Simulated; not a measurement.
**Ge5F2 (fluorine-terminated (110) film, 5 layers): band edges against the vacuum level**

How far do hybrids and GW move each band edge of Ge5F2 (fluorine-terminated (110) film, 5 layers) on an absolute scale?

Calculated with an electronic-structure code; density functionals and G0W0, plane waves, PAW, Coulomb interaction cut off across the vacuum.

## Step 1: The structure

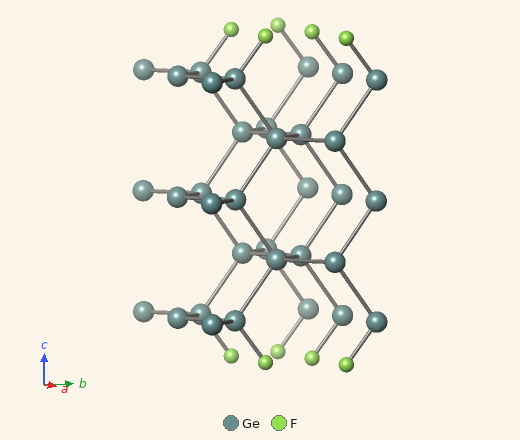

Start, viewed from the side, with the c axis up; germanium teal, fluorine green. 2×1×1 cells are drawn. Some periodic images of atoms are drawn too.

The cell holds 14 atoms: 10 Ge and 4 F. Cell: a = 4.001 Å, b = 5.658 Å, c = 44.800 Å, α = 90.0°, β = 90.0°, γ = 90.0°. It derives from Ge. Vacuum lies along c.

The structure was relaxed with PBEsol (ions only). The runs that relaxed it are not among those shown. The Coulomb interaction is cut off across the vacuum.

## Step 2: PBEsol, 6×4×1 mesh

The cheap functional maps the bands first; the places of the edges decide which points the dearer methods must see.

This step: DFT, PBEsol, plane waves, PAW; PAW set soft_1.

Contents of input.yaml:

```yaml
crystal:
  lattice:
    - [4.000810168, 0.0, 0.0]
    - [0.0, 5.658, 0.0]
    - [0.0, 0.0, 44.8]
  atoms:
    - { symbol: Ge, position: [0.0, 0.0034739222, 0.4107775823] }
    - { symbol: Ge, position: [0.0, 0.7500228169, 0.4553454924] }
    - { symbol: Ge, position: [0.5, 0.4999771831, 0.4553454924] }
    - { symbol: Ge, position: [0.5, 0.2465260778, 0.4107775823] }
    - { symbol: Ge, position: [0.0, 0.0002228646, 0.5] }
    - { symbol: Ge, position: [0.0, 0.7500228169, 0.5446545076] }
    - { symbol: Ge, position: [0.5, 0.4999771831, 0.5446545076] }
    - { symbol: Ge, position: [0.5, 0.2497771354, 0.5] }
    - { symbol: Ge, position: [0.0, 0.0034739222, 0.5892224177] }
    - { symbol: Ge, position: [0.5, 0.2465260778, 0.5892224177] }
    - { symbol: F, position: [0.0, 0.8185065345, 0.3796490739] }
    - { symbol: F, position: [0.5, 0.4314934655, 0.3796490739] }
    - { symbol: F, position: [0.0, 0.8185065345, 0.6203509261] }
    - { symbol: F, position: [0.5, 0.4314934655, 0.6203509261] }
  periodic: [true, true, false]
kpoints:
  mp_grid: { grid: [6, 4, 1] }
  band_path:
    path: [[0, 0, 0], [0.5, 0, 0], [0.5, 0.5, 0], [0, 0.5, 0], [0, 0, 0]]
    npoints: 10
hamiltonian:
  xc: pbesol
  pseudopotentials: { kind: paw, paw: { folder: soft_1 }, xc_functional: pbe }
scf:
  occupations: { method: fermi_dirac, width: 0.02 }
  n_extra_bands: 8
output:
  eigenvalues: true
  forces: true
  stress: true
  write_density: true
  write_potential: true
  elf: true
  volumetric_format: npy
```

Launch:

```console
$ dft run input.yaml --threads 3 --pin off --max-ram 92160MiB --backend cuda --events-out ev --progress --plain --runs-dir out --devices 1 --max-vram 13GiB
```

Numbers of over 12 decimals in the logs are rounded to 6 here.

What it wrote:

```text
scf.n_extra_bands = 8 over 84 filled bands (N_el = 168.0): the run solves 92 bands
GPUs: using 1 of 1 available (devices: 1).
Engine: dft, x86_64-unknown-linux-gnu
Pseudopotentials: kind: paw
Pseudopotential: Ge, paw, valence charge 14, recommended cutoff 420 eV (normal), soft_1/Ge.paw
Pseudopotential: F, paw, valence charge 7, recommended cutoff 420 eV (normal), soft_1/F.paw
Functional definition: PBEsol
  exchange = pbesol_x
  correlation = pbesol_c
device memory: the entry about to start is reckoned to put 8.0 GiB on a device that reports 21.6 GiB free (of which the cap on the GPU budget leaves the run 13.0 GiB)
GPU FFT provider: cuFFT
GPU libraries: cuBLAS 13.8.2, cuFFT 12.4.0, cuSOLVER 12.3.4
Crystal: 14 atoms, lattice volume = 1014.119 Å³
Basis set: ecut = 420 eV, 19939 PW (Γ), exchange–correlation on 54×80×600 points (8 copies of the dense FFT grid, shifted against one another)
Bands: 92, of which v1, the nominal top of the filled ones, is band 84 counted from 1 (83 counted from 0)
Symmetry: 8 space group operations
Space group: Pmma (ITA 51), of the structure as read, at distance tolerance 1.0e-4 Å
k-points: 12 of 24
Non-local potential: Ge, projectors of the file, l = 0: 2, l = 1: 2, l = 2: 3, l = 3: 1
Non-local potential: F, projectors of the file, l = 0: 2, l = 1: 2, l = 2: 1
PAW form: soft (Blöchl's): semilocal exchange-correlation on the pseudo side does not see the compensation charge
PAW frozen core: Ge, regenerated for the run's functional, and the local potential with it (the file was generated under x = pbe(κ = 0.804, μ = 0.219515), c = pbe(β = 0.066725))
PAW frozen core: F, regenerated for the run's functional, and the local potential with it (the file was generated under x = pbe(κ = 0.804, μ = 0.219515), c = pbe(β = 0.066725))
PAW one-centre angular grid: Ge, 590 points (default); XC on 64 Gauss nodes
PAW one-centre angular grid: F, 110 points (default); XC on 64 Gauss nodes
Initial density: superposition of atomic densities (neutral atoms: chi_scale 0, normalization atom)
Initial wavefunctions: pseudopotential atomic-orbital guess
GPU buffer pool allocated for 324000 grid points (all kernels)
GPU transforms: local potential and band sums: pruned to the plane-wave sphere, on 27×40×300
Functional: x = pbesol(κ = 0.804, μ = 0.123457), c = pbesol(β = 0.046)
SCF iter   1: F=—  HF=-45739.093659 eV  |F-HF|=—  |Δ(HF+E_count)|=         —  Δρ=3.46e-2  dr2=1.20e1  ethr=3.10e-3  ⟨swp⟩=8.8  Hψ=5592  notcnv=0
preconditioner: auto → Resta (q_TF=auto, 2.022 Å⁻¹)  ε∞=1.6  [insulator: Δε(μ)=0.408 eV  Ē_g=20.165 eV  σ=0.020 eV  W_gap=1.00  n_scr=152 (ndim 8)  ℏωp=15.1 eV  f_vac=0.710  D(μ)=0.00/eV (n_scr^D=0)  ε∞_Penn≈1.6  vacuum switching on, ρ_ref=2.9e-2 e/Å³]
SCF iter   2: F=—  HF=-45737.357396 eV  |F-HF|=—  |Δ(HF+E_count)|=    1.74e0  Δρ=2.83e-2  dr2=7.61e0  ethr=3.10e-3  ⟨swp⟩=4.8  Hψ=2107  notcnv=0  defer=29
SCF iter   3: F=—  HF=-45736.428942 eV  |F-HF|=—  |Δ(HF+E_count)|=   9.28e-1  Δρ=1.00e-2  dr2=1.85e0  ethr=3.10e-3  ⟨swp⟩=3.7  Hψ=2014  notcnv=0  defer=30
SCF iter   4: F=—  HF=-45736.216156 eV  |F-HF|=—  |Δ(HF+E_count)|=   2.13e-1  Δρ=4.93e-3  dr2=3.81e-1  ethr=1.10e-3  ⟨swp⟩=3.8  Hψ=1754  notcnv=0  defer=32
SCF iter   5: F=—  HF=-45736.159799 eV  |F-HF|=—  |Δ(HF+E_count)|=   5.64e-2  Δρ=1.36e-3  dr2=2.64e-2  ethr=2.27e-4  ⟨swp⟩=3.6  Hψ=1806  notcnv=0  defer=29
SCF iter   6: F=—  HF=-45736.158009 eV  |F-HF|=—  |Δ(HF+E_count)|=   1.79e-3  Δρ=3.37e-4  dr2=9.87e-4  ethr=1.57e-5  ⟨swp⟩=3.2  Hψ=1731  notcnv=0  defer=29
SCF iter   7: F=—  HF=-45736.158294 eV  |F-HF|=—  |Δ(HF+E_count)|=   2.86e-4  Δρ=9.78e-5  dr2=1.21e-4  ethr=5.88e-7  ⟨swp⟩=3.0  Hψ=1767  notcnv=0  defer=29
SCF iter   8: F=—  HF=-45736.158118 eV  |F-HF|=—  |Δ(HF+E_count)|=   1.77e-4  Δρ=2.61e-5  dr2=9.21e-6  ethr=7.23e-8  ⟨swp⟩=3.4  Hψ=2044  notcnv=0  defer=29
SCF iter   9: F=—  HF=-45736.158646 eV  |F-HF|=—  |Δ(HF+E_count)|=   5.29e-4  Δρ=7.79e-6  dr2=7.02e-7  ethr=5.48e-9  ⟨swp⟩=3.7  Hψ=2267  notcnv=0  defer=29
SCF iter  10: F=-45736.158646 eV  HF=-45736.158646 eV  |F-HF|=9.09e-10  |Δ(HF+E_count)|=   7.33e-8  Δρ=2.35e-6  dr2=4.71e-8  ethr=5.95e-11  ⟨swp⟩=24.8  Hψ=13031  notcnv=0
SCF 1 converged in 10 iterations: F = -45736.158646 eV  dr2 = 4.71e-8
[...]
device memory: the entry about to start is reckoned to put 6.3 GiB on a device that reports 19.5 GiB free (of which the cap on the GPU budget leaves the run 13.0 GiB)
NSCF: frozen V_eff on 41 k-points
WARN: The output density's exchange-correlation potential varies sharply where the density is thin. Do not read a vacuum level from v_tot or v_xc, or from such a field of the output density. On a cell that repeats whose density bears no net charge and no dipole along the vacuum's axis use v_es (v_loc + v_h of the components); under efield.dipole_correction with no amplitude use v_es + v_field, which holds any externa [...]
SCF converged after 10 iterations
Free energy (F): -45736.158646 eV
Harris-Foulkes:  -45736.158646 eV  (|F-HF|=9.09e-10)
Internal energy: -45736.158646 eV  (E = F + TS)
E sigma→0 (E₀):  -45736.158646 eV
Entropy (-TS):   -0.000000 eV (-0.000 meV/atom)
Fermi energy:    -6.463955 eV
--- Per-component energies (eV) ---
  E_band       = -4109.176377
  E_kinetic    = 1713.457219
  E_local      = -844881.582869  (includes V_loc(G=0)·N_el)
  E_nonlocal   = 2549.684772
  E_hartree    = 420381.612567
  E_xc         = -1010.223522
  E_vxc        = -1037.702087  (∫ρ·V_xc dr)
  E_paw        = -20521.392199  (= ΣΔE_a)
  E_vpaw       = -3216.246448  (= ΣTr[D̂ρ^β])
  E_aug_tail   = 0.002979  (compensation charges beyond the density's cutoff)
  E_ewald      = 396022.933258
  E_core_change = 9.349148  (= ΣΔE_core)
  E_smearing   = -0.000000  (= −TS)
  E_closure    = 0.000000  (closes the sum)
  Σ components = -45736.158646   (vs F -45736.158646, Δ=0.00e0)
--- Forces (eV/Å), atoms counted from 1 ---
  atom   1  Ge    -0.00000000    -0.00027375    -0.00063455
  atom   2  Ge    -0.00000000    -0.00010204    -0.00114519
  atom   3  Ge     0.00000000     0.00010204    -0.00114519
  atom   4  Ge     0.00000000     0.00027375    -0.00063455
  atom   5  Ge    -0.00000000     0.00057942    -0.00000000
  atom   6  Ge    -0.00000000    -0.00010204     0.00114519
  atom   7  Ge     0.00000000     0.00010204     0.00114519
  atom   8  Ge     0.00000000    -0.00057942     0.00000000
  atom   9  Ge    -0.00000000    -0.00027375     0.00063455
  atom  10  Ge     0.00000000     0.00027375     0.00063455
  atom  11  F     -0.00000000    -0.00218949     0.00256531
  atom  12  F      0.00000000     0.00218949     0.00256531
  atom  13  F     -0.00000000    -0.00218949    -0.00256531
  atom  14  F      0.00000000     0.00218949    -0.00256531
  max |Σ_I F_I| component: 1.73e-18 eV/Å
--- 2D stress c σ (N/m, compression-positive) ---
        2.777052      -0.000000       0.000000
       -0.000000       0.884283       0.000000
        0.000000       0.000000       0.000000
  P = ½ c Tr σ = 1.8307 N/m
--- Band table (eV; the first three rows and the last of 12) ---
  k-point 0: bands = [... 80 lower, -7.7966, -7.7700, -7.0626, -6.7446, -6.1792, -5.8203, -5.2709, -4.9130, ... 4 higher]
  k-point 1: bands = [... 80 lower, -7.7900, -7.7736, -7.3685, -7.3203, -6.1257, -5.7391, -5.5445, -5.1533, ... 4 higher]
  k-point 2: bands = [... 80 lower, -8.2163, -8.1251, -7.6897, -7.5919, -6.1278, -6.0956, -5.4721, -5.2247, ... 4 higher]
  k-point 11: bands = [... 80 lower, -8.4133, -8.4133, -8.3761, -8.3761, -5.7724, -5.7724, -4.0899, -4.0899, ... 4 higher]
```

It took 12 s on 1 × NVIDIA H100 80GB HBM3 (shared by 6 runs) with 3 threads of AMD EPYC 7R13 (Zen 3), shared host; peak memory 1.6 GiB.

This step gave:

```yaml
filled_bands: 84
gap: 0.5503 eV
valence_top_at: Γ
conduction_bottom_at: k = (0.000, 0.100, 0.000)
least_direct_gap: 0.5655 eV
cell_height: 44.8 Å
thickness_between_outer_atoms: 10.78 Å
ionisation_potential_top_face: 6.745 eV
electron_affinity_top_face: 6.194 eV
```

The gap is indirect, with the least direct gap 0.015 eV higher.

The planar mean of the electrostatic potential energy oscillates, so the rows of the table below give means over windows of 1.94 Å about each position, cut where the curve ends. Its maxima inside the range that stand out by 2 % of the span (Å: eV): -4.9: -7.28, -3.0: -7.28, -1.0: -7.20, 1.0: -7.20, 3.0: -7.28, 4.9: -7.28. Its minima: -5.2: -7.63, -3.9: -11.3, -1.9: -11.5, 0.0: -11.5, 1.9: -11.5, 3.9: -11.3, 5.2: -7.63.

The planar mean of the electrostatic potential energy by height above the sheet's middle; means over each step:

| height above the sheet's middle (Å) | planar mean of the electrostatic potential energy (eV) |
| --- | --- |
| -9.33 | -6.2e-5 |
| -7.39 | -0.0306 |
| -5.46 | -5.31 |
| -3.52 | -9.68 |
| -1.58 | -9.77 |
| 0.36 | -9.75 |
| 2.30 | -9.85 |
| 4.24 | -9.53 |
| 6.18 | -2.40 |
| 8.12 | -0.00184 |
| 10.06 | -3.6e-5 |

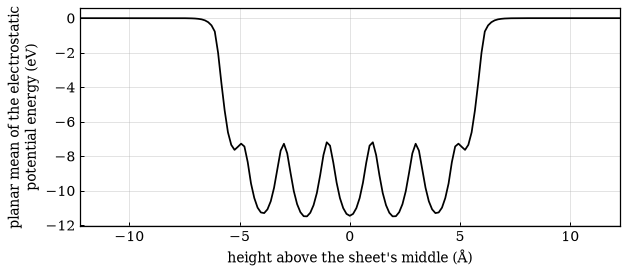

Planar mean of the electrostatic potential energy, plotted against height above the sheet's middle.

## Step 3: HSE06, 6×4×1 mesh

The screened hybrid is the usual rung above semilocal functionals: a quarter of exact exchange, cut off beyond a few ångström.

This step: DFT, HSE06, plane waves, PAW; PAW set soft_1.

input.yaml, as its differences from that of step 2:

```diff
@@ -24,9 +24,14 @@
   band_path:
-    path: [[0, 0, 0], [0.5, 0, 0], [0.5, 0.5, 0], [0, 0.5, 0], [0, 0, 0]]
-    npoints: 10
+    path:
+      - [0.0, 0.0, 0.0]
+      - [0.5, 0.0, 0.0]
+      - [0.5, 0.5, 0.0]
+      - [0.0, 0.5, 0.0]
+      - [0.0, 0.1, 0.0]
+    npoints: 1
 hamiltonian:
-  xc: pbesol
-  pseudopotentials: { kind: paw, paw: { folder: soft_1 }, xc_functional: pbe }
+  xc: hse06
+  pseudopotentials: { kind: paw, paw: { folder: soft_1 } }
 scf:
-  occupations: { method: fermi_dirac, width: 0.02 }
+  occupations: { method: fixed }
   n_extra_bands: 8
@@ -34,7 +39 @@
   eigenvalues: true
-  forces: true
-  stress: true
-  write_density: true
-  write_potential: true
-  elf: true
-  volumetric_format: npy
```

What it wrote:

```text
[...]
GPUs: using 1 of 1 available (devices: 1).
[...]
davidson cushion auto → on  (no smearing: the cushion is to keep the highest requested band from converging to the state above it; pin scf.eigensolver.cushion to override)
[...]
GPU FFT provider: cuFFT
GPU libraries: cuBLAS 13.8.2, cuFFT 12.4.0, cuSOLVER 12.3.4
Crystal: 14 atoms, lattice volume = 1014.119 Å³
Basis set: ecut = 420 eV, 19939 PW (Γ)
Bands: 92, of which v1, the nominal top of the filled ones, is band 84 counted from 1 (83 counted from 0)
Symmetry: 8 space group operations
[...]
k-points: 12 of 24
[...]
GPU buffer pool allocated for 324000 grid points (all kernels)
[...]
iter 1 solved again at ethr=8.59e-3 eV; its pass at ethr=1.00e-1 eV (dr2=1.44e1 eV) is discarded
[...]
NSCF: frozen V_eff on 5 k-points
hybrid SCF converged: 2 outer / 12 inner (+9 warm-up), last move |dexx| = 1.16e-5 eV, tail = 4.41e-7 eV
Stability not checked: this state was not tested for a lower state beside it, because the functional holds exact exchange (a hybrid, or Hartree-Fock), whose exchange loop this test does not read (fock_operator; see scf.lower_state_search)
Free energy (F): -46190.580117 eV
Frozen-core exchange: fock
[...]
Internal energy: -46190.580117 eV  (E = F + TS)
E sigma→0 (E₀):  -46190.580117 eV
Fermi energy:    -7.329250 eV
[...]
--- Band table (eV; the first three rows and the last of 12) ---
  k-point 0: bands = [... 80 lower, -8.4940, -8.3485, -7.7113, -7.3292, -5.8612, -5.7622, -5.1613, -4.8184, ... 4 higher]
  k-point 1: bands = [... 80 lower, -8.4893, -8.4195, -8.0211, -8.0028, -5.9845, -5.5685, -5.4588, -5.0210, ... 4 higher]
  k-point 2: bands = [... 80 lower, -8.8999, -8.8108, -8.4571, -8.3446, -6.0271, -5.9486, -5.3790, -5.1112, ... 4 higher]
  k-point 11: bands = [... 80 lower, -9.2057, -9.2057, -9.0836, -9.0836, -5.6250, -5.6250, -3.8368, -3.8368, ... 4 higher]
  the weakly bound empty levels are not read free of the cell's end (exact_exchange)
```

Wall time 3.4 min (1 × NVIDIA H100 80GB HBM3 (shared by 6 runs) with 3 threads); peak memory 3.9 GiB.

Numbers from this step:

- gap: 1.302 eV
- valence top at: Γ
- conduction bottom at: Y
- least direct gap: 1.468 eV
- cell height: 44.8 Å
- thickness between outer atoms: 10.78 Å
- ionisation potential (top face): 7.329 eV
- electron affinity (top face): 6.027 eV
- exact-exchange fraction: 0.25

The gap stands +0.75 eV against PBEsol, and the conduction bottom moves to (0.000, 0.500, 0.000).

[end of part 1 of 2]

[Paths, hosts, dates, memory and timing lines, banners, echoed tables and standing remarks are left out of the program output.]

[Logs are printed without paths, hosts, clocks, repeated set-up lines and the standing remarks that a program may print on its own settings, such as how far it seeks lower states.]

[Runs of the session that timed out or met a known fault of the program may be left out.]

[Cells called generated may have been cut or substituted from an entry of the Crystallography Open Database or the Materials Project.]

[Hosts, paths, dates, database ids (printed as entryN), source tags and the programs' standing remarks are cut or masked in the printed files.]
